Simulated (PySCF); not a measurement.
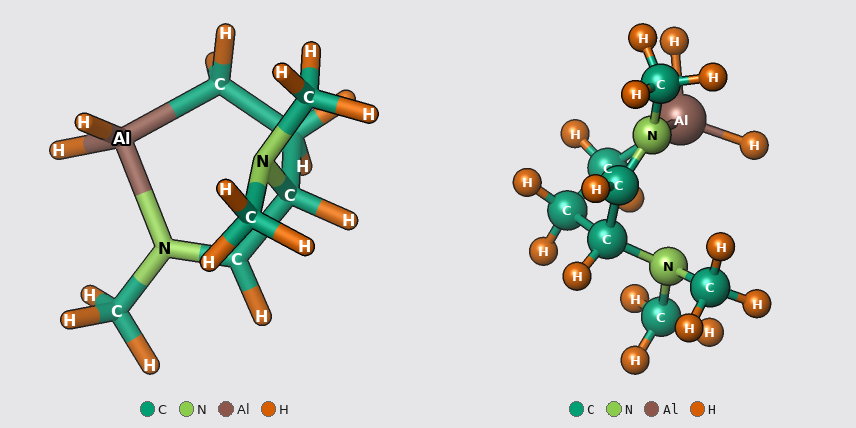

Two views of one molecule.

The computed structure is the end point of a PBE0-D3(BJ)/def2-SVP optimisation. No frequency run is at hand to confirm it as a minimum.

Question: Give the formula.

Answer: C7H17AlN2, 27 atoms: 7 carbon, 17 hydrogen, 1 aluminium and 2 nitrogen.

Question: How many bonds of each kind are drawn?

Answer: 15 C–H, 5 C–N, 3 C–C, 2 Al–H, 1 Al–N, 1 C–Al. Sticks follow a distance rule.

Question: What is the point group of this geometry?

Answer: C1.

The parts below concern this one geometry. Atoms keep their numbers from picture to picture.

### Shape

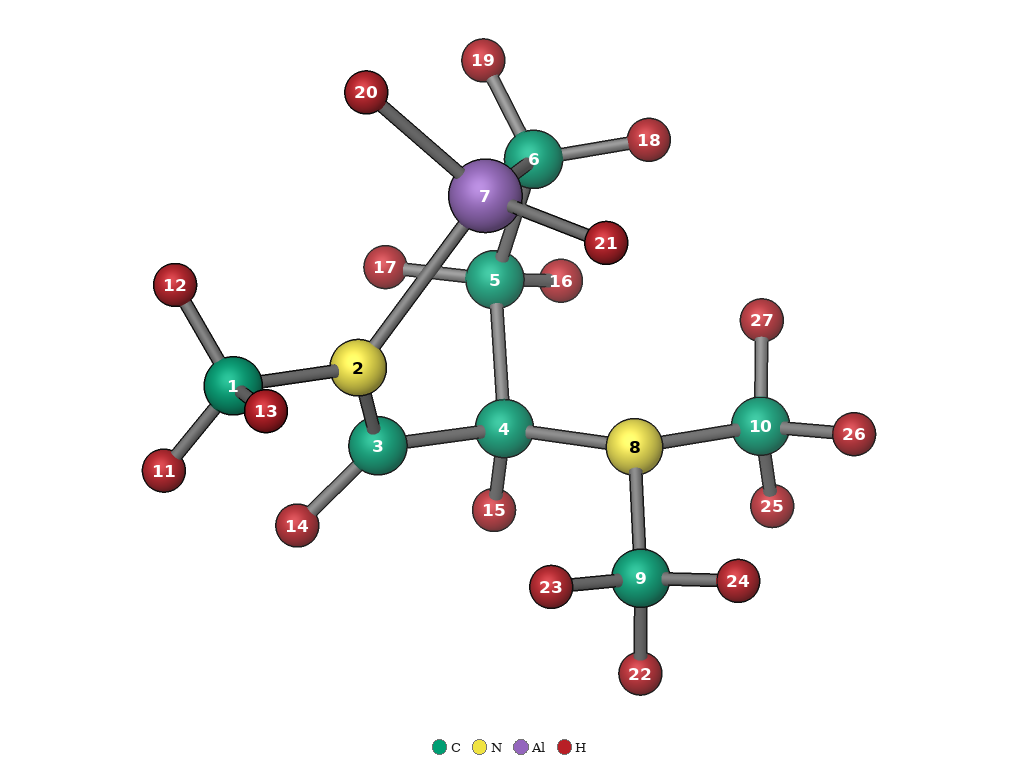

Numbered structure. No frequency run is at hand to confirm it as a minimum.

Question: What is the geometry at C9?

Answer: C9 has 4 neighbours (N8 at 1.44, H22 at 1.11, H23 at 1.10, H24 at 1.10 Å); the arrangement is tetrahedral.

Question: How are the neighbours of atom 10 arranged?

Answer: C10 has 4 neighbours (N8 at 1.44, H25 at 1.11, H26 at 1.10, H27 at 1.10 Å); the arrangement is tetrahedral.

Question: How are the neighbours of atom 5 arranged?

Answer: C5 has 4 neighbours (C4 at 1.55, C6 at 1.53, H16 at 1.10, H17 at 1.10 Å); the arrangement is tetrahedral.

Question: Describe the coordination of atom 3.

Answer: C3 has 3 neighbours (N2 at 1.27, C4 at 1.50, H14 at 1.10 Å); the arrangement is trigonal planar.

Question: Which bond is the longest?

Answer: N2–Al7, 2.042 Å.

Question: What is the dihedral angle C3–C4–N8–C10?

Answer: 178° in size, that is anti.

### Charges

The questions are on Mulliken charges. No frequency run is at hand to confirm it as a minimum. Level of theory: PBE0/pcSseg-1, gas phase (PySCF 2.14.0).

List the Mulliken charges.

| atom | value (e) |
| --- | --- |
| C1 | −0.07 |
| N2 | −0.59 |
| C3 | 0.18 |
| C4 | −0.07 |
| C5 | −0.19 |
| C6 | −0.57 |
| Al7 | 0.85 |
| N8 | −0.57 |
| C9 | −0.09 |
| C10 | −0.10 |
| H11 | 0.11 |
| H12 | 0.16 |
| H13 | 0.15 |
| H14 | 0.11 |
| H15 | 0.09 |
| H16 | 0.13 |
| H17 | 0.12 |
| H18 | 0.12 |
| H19 | 0.13 |
| H20 | −0.31 |
| H21 | −0.26 |
| H22 | 0.08 |
| H23 | 0.13 |
| H24 | 0.13 |
| H25 | 0.08 |
| H26 | 0.13 |
| H27 | 0.14 |

### NMR shielding

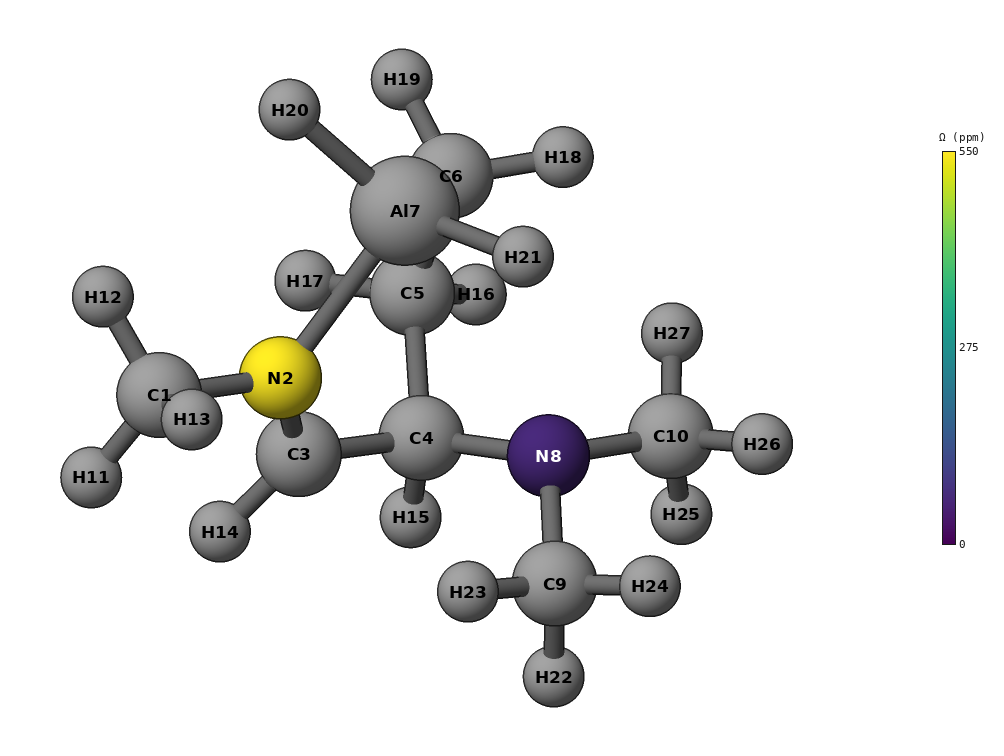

The N atoms are coloured by the span of their shielding tensor. No frequency run is at hand to confirm it as a minimum. Properties computed with GIAO HF/pcSseg-1 NMR shielding, non-relativistic, gas phase (PySCF 2.14.0). Principal shieldings σ11 ≤ σ22 ≤ σ33, span Ω = σ33 − σ11, skew κ = 3(σiso − σ22)/Ω.

Question: Which N atom has the most anisotropic shielding?

Answer: N2, with a span of 546 ppm.

Give the shielding tensors of the N atoms.

| atom | σ11 | σ22 | σ33 | σiso | Ω | κ |
| --- | --- | --- | --- | --- | --- | --- |
| N2 | −281.3 | −60.9 | 264.7 | −25.9 | 546.0 | 0.19 |
| N8 | 203.7 | 235.3 | 266.9 | 235.3 | 63.3 | 0.00 |

Shieldings and span in ppm.

### Quadrupole coupling

No frequency run is at hand to confirm it as a minimum. Electric field gradients from the ground-state density, PBE0/pcSseg-1 (PySCF 2.14.0), non-relativistic apart from any core potentials.

Give the largest field-gradient component, the quadrupole coupling constant and the asymmetry for 14N at N2 (Q = 20.44 mb), 27Al at Al7 (Q = 146.6 mb), 14N at N8 (Q = 20.44 mb), 2H at H11 (Q = 2.86 mb), 2H at H12 (Q = 2.86 mb).

```tsv
atom	V_zz (a.u.)	e²qQ/h (MHz)	η
N2	−0.714	−3.43	0.15
Al7	0.788	27.1	0.17
N8	−1.293	−6.21	0.07
H11	0.282	0.189	0.09
H12	0.282	0.190	0.06
```

Mulliken values depend strongly on the basis set and can even reverse the polarity of a bond.

Wall time of the runs with 27 atoms in the input: HF/pcSseg-1 NMR shielding, 65 s; PBE0/pcSseg-1 NMR shielding, 2.3 min; PBE0-D3(BJ)/def2-SVP geometry optimisation, 21 min. They ran on one thread of Arm Neoverse N1. This isn't a like-for-like benchmark. The hosts were shared with other jobs.
